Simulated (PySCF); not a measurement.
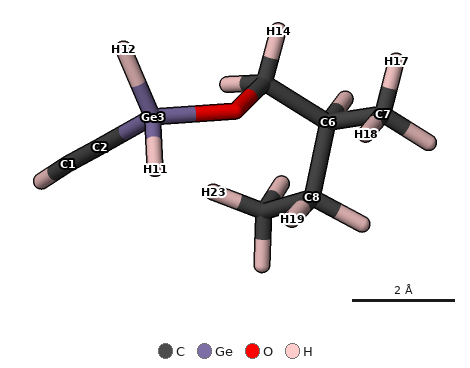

**Figure 1.** The structure as given in the input (stick view, seen at a tilt; atoms are numbered from 1 in the order of the input). Sticks mark near contacts. Bond lengths as drawn: C–C 1.20 to 1.54 Å, C–Ge 1.91 Å, C–H 1.06 to 1.13 Å, C–O 1.42 Å, Ge–H 1.51 to 1.52 Å and Ge–O 1.69 Å.

## Run report: C₇H₁₄GeO, geometry relaxation

C₇H₁₄GeO, computed with PBE0-D3(BJ)/def2-SVP geometry optimisation, gas phase (PySCF 2.14.0).

It belongs to a series of runs on one base structure; here: constitutional isomer.

**Log**
```
step   0  E = -2426.15481049  max force = 0.045993
step   1  E = -2426.16139961  max force = 0.028520
step   2  E = -2426.16395771  max force = 0.013651
step   3  E = -2426.16453903  max force = 0.002080
step   4  E = -2426.16461634  max force = 0.001668
step   5  E = -2426.16467175  max force = 0.000750
step   6  E = -2426.16472861  max force = 0.001185
step   7  E = -2426.16476772  max force = 0.000935
step   8  E = -2426.16478161  max force = 0.000408
optimisation converged
```

**Trajectory as extended XYZ (Å, eV, eV/Å), 5 of the 9 frames kept, from step=0 to step=8**
```
23
Properties=species:S:1:pos:R:3:forces:R:3 step=0 energy=-66019.03509
C     3.4172    1.1393    1.2036    0.7362   1.4998  -0.1292
C     2.8201    0.1089    1.3234   -1.1310  -1.9565   0.2075
Ge    1.8399   -1.5328    1.4283    1.8411   0.1903   0.8821
O     0.4095   -1.3938    0.5312   -2.3650   0.3548  -1.6543
C     0.2056   -0.8507   -0.7643   -0.3613   0.6680   0.9353
C    -1.1649   -0.1580   -0.8680    0.3566  -0.7897   0.9978
C    -2.2601   -1.2057   -0.7225   -0.3404   1.0158   0.0771
C    -1.3200    0.9514    0.1722   -0.9532   0.0935  -0.0841
C    -0.3715    2.1169    0.0170   -0.0670  -0.6913  -1.2595
H     3.9063    2.0787    1.1159    0.3204   0.4312  -0.0605
H     1.3228   -1.8120    2.8141    0.0068  -0.0538   0.5321
H     2.7504   -2.6274    0.9006    0.2286  -0.3118  -0.1492
H     0.9720   -0.1089   -0.9863    0.5279   0.2233  -0.1849
H     0.2536   -1.6439   -1.4927    0.1438  -0.6424  -0.6692
H    -1.2183    0.2710   -1.8665    0.0160   0.2723  -0.5287
H    -3.2485   -0.7198   -0.7848   -0.0133  -0.1353  -0.0409
H    -2.1894   -1.9449   -1.5066   -0.0144  -0.5804  -0.4575
H    -2.1951   -1.6918    0.2476    0.0869  -0.2806   0.3602
H    -1.2047    0.5070    1.1733   -0.0696  -0.0591   0.0463
H    -2.3850    1.3263    0.1143    0.7508  -0.2620   0.0767
H    -0.6472    2.9211    0.6668   -0.0898   0.8451   0.6503
H    -0.4052    2.4721   -1.0304   -0.0380   0.1857   0.1523
H     0.6600    1.8205    0.1923    0.4279  -0.0167   0.3001
23
Properties=species:S:1:pos:R:3:forces:R:3 step=2 energy=-66019.28400
C     3.4314    1.0814    1.2187   -0.0395   0.0340  -0.0250
C     2.7914    0.0555    1.3513    0.0760  -0.0073   0.0444
Ge    1.8137   -1.5600    1.5734   -0.7020   0.0322  -0.4187
O     0.2532   -1.3817    0.6778    0.6113   0.0186   0.4056
C     0.2346   -0.8390   -0.6201   -0.0663  -0.0022  -0.2143
C    -1.1144   -0.1734   -0.8907   -0.0154  -0.0323   0.0590
C    -2.2375   -1.2039   -0.8360    0.0138   0.0004  -0.0104
C    -1.3952    0.9940    0.0601    0.0302  -0.0216  -0.0376
C    -0.4089    2.1478   -0.0314   -0.0112   0.0145  -0.0127
H     3.9835    1.9973    1.0985    0.0133  -0.0121   0.0044
H     1.4073   -1.7734    3.0301    0.0064  -0.0008   0.0357
H     2.6279   -2.7250    0.9905    0.0255  -0.0097  -0.0073
H     1.0505   -0.1051   -0.7680   -0.0153   0.0099   0.0362
H     0.3882   -1.6395   -1.3734    0.0262   0.0139   0.0495
H    -1.0585    0.2318   -1.9200    0.0355  -0.0197   0.0168
H    -3.2185   -0.7357   -1.0103    0.0018   0.0000  -0.0020
H    -2.1001   -1.9915   -1.5940    0.0099   0.0022   0.0121
H    -2.2582   -1.6887    0.1515   -0.0092   0.0022   0.0086
H    -1.4203    0.5999    1.0899   -0.0080   0.0078   0.0115
H    -2.4113    1.3676   -0.1529   -0.0080  -0.0060   0.0201
H    -0.7189    2.9860    0.6123    0.0115  -0.0177  -0.0023
H    -0.3393    2.5331   -1.0626    0.0019  -0.0029   0.0106
H     0.6038    1.8527    0.2821    0.0115  -0.0037   0.0158
23
Properties=species:S:1:pos:R:3:forces:R:3 step=4 energy=-66019.30192
C     3.5136    1.0303    1.2120   -0.0221   0.0188  -0.0161
C     2.8399    0.0264    1.3473    0.0206  -0.0100   0.0181
Ge    1.7920   -1.5505    1.5621    0.0199  -0.0416   0.0166
O     0.2617   -1.3189    0.6968   -0.0462   0.0858  -0.0207
C     0.2355   -0.8019   -0.6149    0.0044  -0.0207  -0.0236
C    -1.1240   -0.1697   -0.8928    0.0119  -0.0318   0.0156
C    -2.2269   -1.2203   -0.8351    0.0039   0.0052  -0.0003
C    -1.4232    0.9973    0.0509    0.0000   0.0016   0.0076
C    -0.4431    2.1574   -0.0295    0.0056  -0.0133   0.0013
H     4.1042    1.9217    1.0923    0.0051  -0.0044   0.0024
H     1.4020   -1.7518    3.0275    0.0051  -0.0054  -0.0006
H     2.5690   -2.7410    0.9737    0.0066   0.0023  -0.0015
H     1.0365   -0.0527   -0.7625   -0.0077   0.0083   0.0035
H     0.4161   -1.6127   -1.3480    0.0035  -0.0083   0.0008
H    -1.0648    0.2263   -1.9246   -0.0102   0.0106  -0.0035
H    -3.2146   -0.7737   -1.0272    0.0023  -0.0016  -0.0047
H    -2.0642   -2.0158   -1.5791    0.0015  -0.0048   0.0015
H    -2.2507   -1.6907    0.1594   -0.0046   0.0026   0.0052
H    -1.4534    0.6064    1.0819   -0.0032  -0.0045   0.0003
H    -2.4421    1.3608   -0.1666    0.0047   0.0051  -0.0068
H    -0.7643    2.9913    0.6128   -0.0046   0.0069   0.0040
H    -0.3615    2.5452   -1.0585    0.0031  -0.0019   0.0010
H     0.5670    1.8671    0.2992    0.0004   0.0009  -0.0001
23
Properties=species:S:1:pos:R:3:forces:R:3 step=6 energy=-66019.30498
C     3.5580    1.0080    1.2206   -0.0083  -0.0139  -0.0015
C     2.8829    0.0052    1.3585   -0.0023  -0.0075   0.0063
Ge    1.8024   -1.5542    1.5557    0.0364   0.0303  -0.0317
O     0.2654   -1.2514    0.7202   -0.0227  -0.0059   0.0609
C     0.2322   -0.7789   -0.6075    0.0363  -0.0323   0.0278
C    -1.1341   -0.1692   -0.8961    0.0129   0.0205  -0.0325
C    -2.2276   -1.2278   -0.8273    0.0045  -0.0199   0.0082
C    -1.4473    1.0063    0.0331    0.0020  -0.0123   0.0155
C    -0.4572    2.1587   -0.0270   -0.0040   0.0163   0.0153
H     4.1582    1.8930    1.1024   -0.0016   0.0051  -0.0014
H     1.4413   -1.7830    3.0248   -0.0213   0.0006  -0.0201
H     2.5447   -2.7463    0.9247   -0.0221   0.0078  -0.0069
H     1.0241   -0.0246   -0.7758    0.0011   0.0034  -0.0203
H     0.4211   -1.6118   -1.3140   -0.0024   0.0181  -0.0107
H    -1.0786    0.2160   -1.9331   -0.0024  -0.0056   0.0180
H    -3.2161   -0.7948   -1.0434   -0.0060   0.0022  -0.0018
H    -2.0488   -2.0403   -1.5494    0.0005   0.0044   0.0063
H    -2.2616   -1.6735    0.1787   -0.0007  -0.0002  -0.0059
H    -1.5040    0.6206    1.0650   -0.0060   0.0029  -0.0044
H    -2.4578    1.3754   -0.2118   -0.0024   0.0043  -0.0041
H    -0.7926    3.0001    0.5994    0.0053  -0.0148  -0.0165
H    -0.3405    2.5380   -1.0557   -0.0010   0.0028  -0.0060
H     0.5403    1.8647    0.3346    0.0042  -0.0062   0.0053
23
Properties=species:S:1:pos:R:3:forces:R:3 step=8 energy=-66019.30642
C     3.5876    0.9966    1.2204    0.0081  -0.0082   0.0044
C     2.9141   -0.0069    1.3608   -0.0061   0.0017  -0.0026
Ge    1.8134   -1.5523    1.5445    0.0058   0.0142  -0.0083
O     0.2643   -1.2007    0.7511   -0.0091  -0.0173   0.0210
C     0.2303   -0.7642   -0.5886    0.0086  -0.0021   0.0051
C    -1.1385   -0.1698   -0.8941   -0.0004   0.0127  -0.0076
C    -2.2248   -1.2357   -0.8183   -0.0003  -0.0054   0.0026
C    -1.4675    1.0151    0.0181    0.0013  -0.0045  -0.0017
C    -0.4650    2.1576   -0.0222    0.0003   0.0053   0.0032
H     4.1885    1.8811    1.1017   -0.0034   0.0029  -0.0013
H     1.4717   -1.8131    3.0121   -0.0026   0.0021  -0.0023
H     2.5118   -2.7414    0.8617   -0.0043   0.0019  -0.0037
H     1.0176   -0.0095   -0.7773    0.0022  -0.0004  -0.0037
H     0.4242   -1.6119   -1.2759    0.0004   0.0039  -0.0033
H    -1.0796    0.2031   -1.9348    0.0013  -0.0055   0.0023
H    -3.2138   -0.8152   -1.0569   -0.0015   0.0008   0.0028
H    -2.0298   -2.0610   -1.5212   -0.0010   0.0025  -0.0007
H    -2.2696   -1.6614    0.1957    0.0025  -0.0017  -0.0020
H    -1.5566    0.6385    1.0508   -0.0020   0.0009  -0.0007
H    -2.4672    1.3912   -0.2589   -0.0009   0.0007   0.0005
H    -0.8131    3.0094    0.5820    0.0009  -0.0029  -0.0038
H    -0.3097    2.5238   -1.0507   -0.0001  -0.0002  -0.0013
H     0.5164    1.8572    0.3768    0.0004  -0.0013   0.0010
```

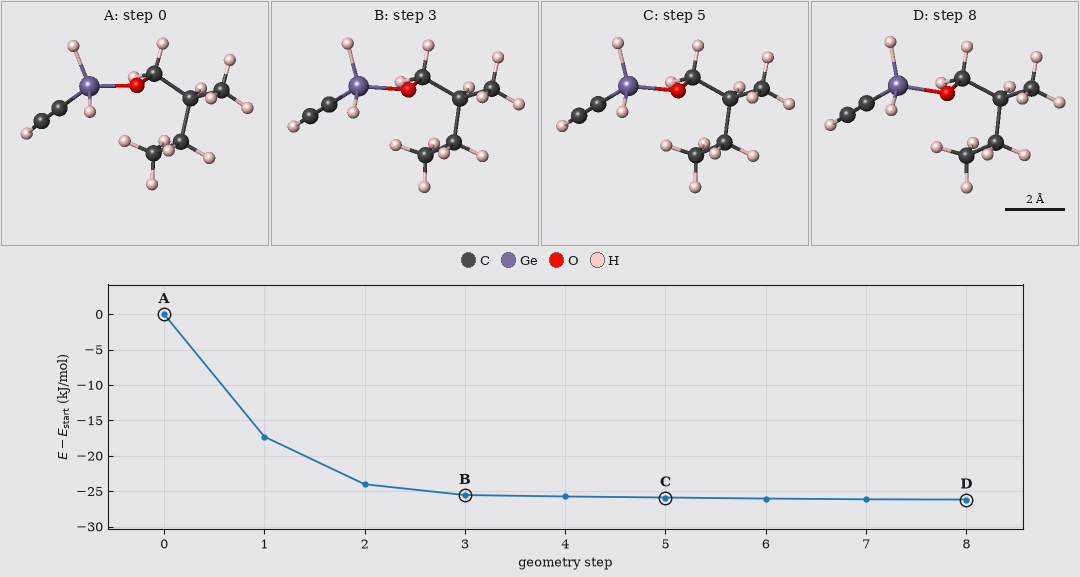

**Figure 2.** Frames of the relaxation (ball-and-stick view, seen at a tilt) above the curves, on which the letters mark them (steps are counted from 0).

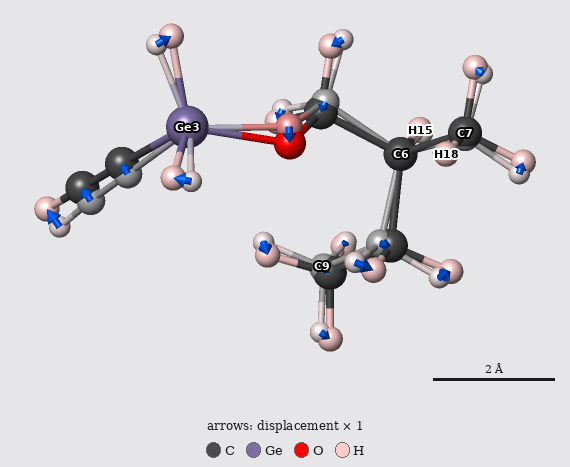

**Figure 3.** Start (faint) and end (solid) with the displacements as blue arrows, at true length (ball-and-stick view, seen at a tilt). The two geometries are laid on each other by the best rigid fit. H10 moves most after the best rigid fit: 0.36 Å. Largest moves by element: H 0.36 Å, O 0.28 Å, C 0.25 Å, Ge 0.06 Å. Among the contacts that change: Ge3–O4 1.694 → 1.776 Å, C9–H21 1.070 → 1.101 Å, C5–H14 1.078 → 1.108 Å, C8–H20 1.131 → 1.103 Å. Among the angles that change: Ge3–O4–C5 129.5° → 120.5°, H21–C9–H23 110.6° → 107.1°, O4–Ge3–H11 102.3° → 105.5°. Over 8 geometry steps the energy falls by 26.2 kJ/mol. The largest force component goes from 2.4 to 0.021 eV/Å. (Atoms are counted from 1 in the order of the input.)

The run was set up as follows.

**The input**
```
{"job": {"xc": "PBE0", "basis": "def2-SVP", "d3": "d3bj", "grid": 1, "shake": 0.01, "kind": "geom"}, "charge": 0, "multiplicity": 1}
C      3.417210     1.139310     1.203590
C      2.820080     0.108890     1.323440
Ge     1.839870    -1.532750     1.428330
O      0.409540    -1.393750     0.531160
C      0.205600    -0.850700    -0.764320
C     -1.164880    -0.157950    -0.868020
C     -2.260090    -1.205740    -0.722470
C     -1.319980     0.951430     0.172180
C     -0.371450     2.116860     0.017030
H      3.906340     2.078650     1.115870
H      1.322820    -1.811990     2.814080
H      2.750400    -2.627380     0.900610
H      0.972010    -0.108920    -0.986340
H      0.253580    -1.643880    -1.492740
H     -1.218260     0.270960    -1.866550
H     -3.248460    -0.719750    -0.784790
H     -2.189370    -1.944950    -1.506580
H     -2.195130    -1.691820     0.247600
H     -1.204740     0.506970     1.173270
H     -2.384960     1.326340     0.114280
H     -0.647240     2.921110     0.666810
H     -0.405200     2.472090    -1.030420
H      0.659980     1.820520     0.192280
```

The first line tells a small driver script what to run in PySCF; the rest is the geometry in Å.

Launched with:
```bash
OMP_NUM_THREADS=1 python <driver script> task.json out
```

**Key numbers**

| quantity | value |
| --- | --- |
| outcome | converged |
| total energy | −2426.164782 hartree |
| dipole moment | 1.28 D |
| point group | C1 |
| hardware | 1 CPU thread, shared host |
| wall time | 4.5 min |
| peak memory | 1.1 GiB |

Hardware: one thread of Arm Neoverse V1. The machine was shared with other jobs.
